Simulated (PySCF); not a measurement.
# Run report: C$_{2}$H$_{5}$NS, NMR shielding calculation

System: C$_{2}$H$_{5}$NS (thioacetamide), SMILES CC(N)=S.
Method: GIAO KT2/pcSseg-1 NMR shielding, non-relativistic, gas phase (PySCF 2.14.0).

The geometry comes from this level: GFN2-xTB. Figures and captions count atoms from 1; the log counts them from 0 in places.

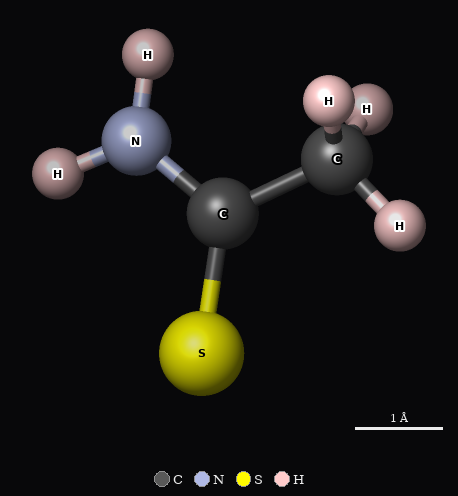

Figure 1. The input geometry (ball-and-stick view, seen at a tilt). Bond lengths as drawn: C–C 1.49 Å, C–H 1.09 Å, C–N 1.34 Å, C–S 1.64 Å and H–N 1.01 Å.

Summary

| quantity | value |
| --- | --- |
| outcome | converged |
| total energy | −537.513544 hartree |
| HOMO | −4.89 eV |
| LUMO | −1.62 eV |
| dipole moment | 4.37 D |
| isotropic shielding, C | −5.0 to 153.8 ppm |
| isotropic shielding, N | 123.2 ppm |
| isotropic shielding, S | 177.0 ppm |
| isotropic shielding, H | 25.3 to 29.1 ppm |
| hardware | 1 CPU thread, shared host |
| wall time | 14 s |
| peak memory | 0.37 GiB |

Input
```
{"job": {"kind": "nmr", "xc": "KT2", "basis": "pcSseg-1", "pop": false}, "charge": 0, "multiplicity": 1}
C     -1.079720     0.003597     0.226547
C      0.275104     0.450173    -0.219774
N      1.258818    -0.460294    -0.132079
S      0.571995     1.956785    -0.786995
H     -1.793503     0.812968     0.108644
H     -1.408829    -0.850939    -0.364903
H     -1.051231    -0.296100     1.274314
H      2.187646    -0.202050    -0.421322
H      1.093965    -1.390164     0.214851
```

The first line tells a small driver script what to run in PySCF; the rest is the geometry in Å.

Launched with:
```bash
OMP_NUM_THREADS=1 python <driver script> task.json out
```

What the program printed
```
coarse grid: 7960 points
cycle   1  E = -537.4281335824  dE =  4.219e-01  |g| = 4.798e-01  |ddm| = 2.744e+00
cycle   2  E = -537.2419059516  dE =  1.862e-01  |g| = 8.777e-01  |ddm| = 1.858e+00
cycle   3  E = -537.4584194546  dE = -2.165e-01  |g| = 3.575e-01  |ddm| = 1.585e+00
cycle   4  E = -537.4957106832  dE = -3.729e-02  |g| = 3.067e-02  |ddm| = 4.283e-01
cycle   5  E = -537.4957272513  dE = -1.657e-05  |g| = 2.924e-02  |ddm| = 4.610e-02
cycle   6  E = -537.4959280002  dE = -2.007e-04  |g| = 4.859e-03  |ddm| = 2.635e-02
cycle   7  E = -537.4959339326  dE = -5.932e-06  |g| = 7.525e-04  |ddm| = 6.159e-03
final grid: 72016 points
cycle   8  E = -537.5134648286  dE = -1.090e-04  |g| = 1.852e-02  |ddm| = 3.250e-02
cycle   9  E = -537.5129033013  dE =  5.615e-04  |g| = 4.622e-02  |ddm| = 6.935e-02
cycle  10  E = -537.5135321593  dE = -6.289e-04  |g| = 5.849e-03  |ddm| = 6.257e-02
cycle  11  E = -537.5135427141  dE = -1.055e-05  |g| = 2.085e-03  |ddm| = 8.873e-03
cycle  12  E = -537.5135437340  dE = -1.020e-06  |g| = 3.563e-04  |ddm| = 1.859e-03
cycle  13  E = -537.5135437640  dE = -2.999e-08  |g| = 5.687e-05  |ddm| = 3.667e-04
cycle  14  E = -537.5135437647  dE = -6.798e-10  |g| = 2.195e-05  |ddm| = 1.048e-04
```

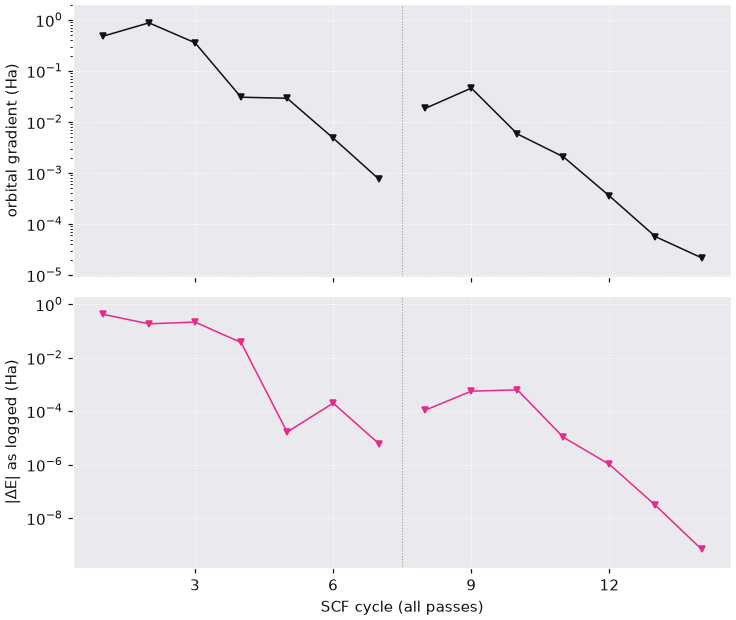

Figure 2. Convergence of the self-consistent field: orbital gradient and size of the energy change against the SCF cycle. The dotted line marks the change from a coarse to the final integration grid. The first 7 cycles use a coarse grid, the final grid takes over at cycle 8, and the field converges after 14 cycles in all.

```
converged SCF energy = -537.5135437647

GIAO shielding tensors (ppm)
atom      isotropic    diamagn.    paramagn.     s11        s22        s33       span
  0 C      153.816     249.277     -95.461    123.248    148.057    190.143     66.895
  1 C       -5.002     255.304    -260.305   -147.506      5.820    126.681    274.186
  2 N      123.215     320.609    -197.394     16.305    134.849    218.492    202.187
  3 S      177.021    1058.945    -881.924   -172.328    177.799    525.592    697.920
  4 H       29.141      29.330      -0.189     24.854     29.868     32.699      7.845
  5 H       29.095      29.669      -0.574     25.566     27.856     33.862      8.297
  6 H       29.088      29.675      -0.587     25.576     27.839     33.849      8.273
  7 H       25.261      31.533      -6.271     21.838     22.327     31.618      9.780
  8 H       25.825      32.668      -6.844     21.012     22.951     33.511     12.500
```

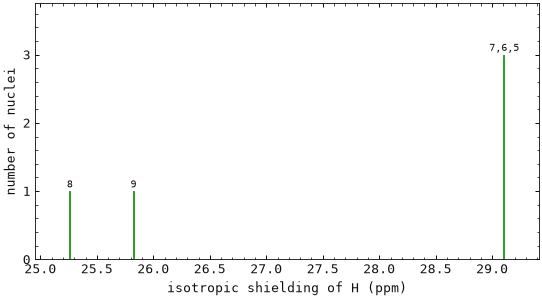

Figure 3. Isotropic shieldings of the hydrogen nuclei in this fixed geometry, labelled by atom number; shielding grows to the right, so chemical shift grows to the left. The least shielded is H8 (25.3 ppm), the most shielded H5 (29.1 ppm).

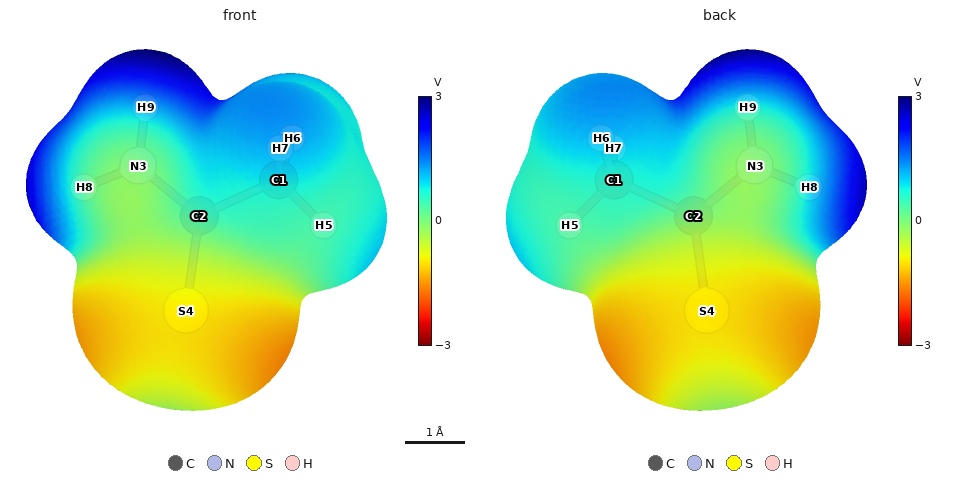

Figure 4. The molecular electrostatic potential painted on the density surface at 0.004 e/bohr³, seen face on and from behind; the colour scale runs from red (negative) to blue (positive).

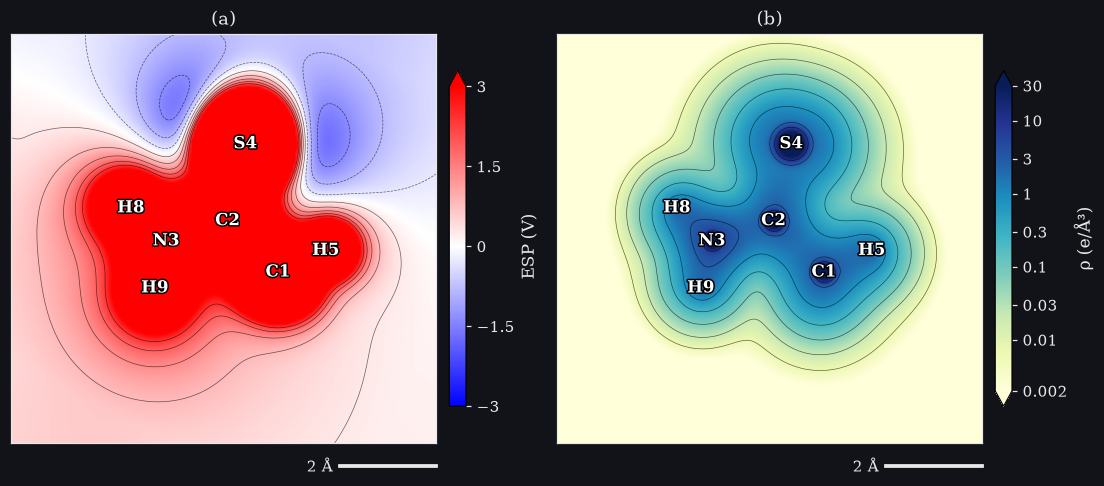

Figure 5. (a) electrostatic potential; (b) electron density on the plane of atoms H8, N3 and H9. The plane passes through C, N, S and H nuclei. C–C (1.49 Å): ρ is about 1.7 e/Å³ halfway. C–S (1.64 Å): ρ at the midpoint is about 1.6 e/Å³. N–H (1.01 Å): ρ at the midpoint is about 2.9 e/Å³, with its minimum of 2.3 e/Å³ about 0.8 Å from N.

Hardware: one thread of Arm Neoverse N1. The machine was shared with other jobs.
